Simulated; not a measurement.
# S on Zr(0001): the work function

The potential energy of an electron, averaged over planes parallel to the surface, for a clean slab of Zr(0001) and one with S on its upper face (PBE). Zero is each slab's Fermi level.

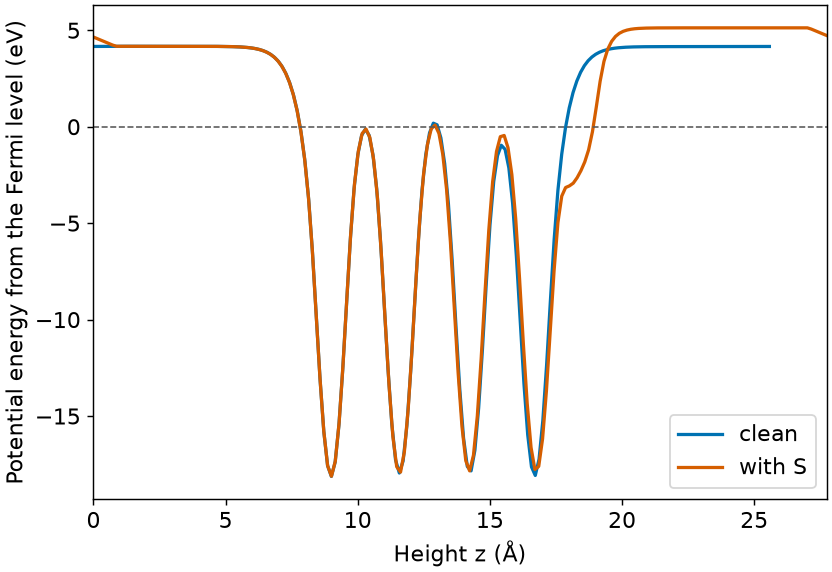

There is one S atom to 18.1 Å² of surface. S raises the work function of the covered face from 4.17 to 5.14 eV; the bare lower face of the same slab stays at 4.18 eV. A rise means that the layer carries a dipole with its negative end outwards, of 0.10 e Å for each adsorbate. The slopes at the cell's edges are the counter-step of the dipole correction.

Values given without a source come from calculations.

Run times and hardware (PBE, cutoff 420 eV), all on 4 threads of Arm Neoverse V1, shared host:

| run | formula | atoms | k-mesh | wall time |
| --- | --- | --- | --- | --- |
| relaxation of atoms | Zr | 4 | 12×12×1 | 13 s |
| relaxation of atoms and DOS | Zr8S | 18 | 6×6×1 | 6.6 min |
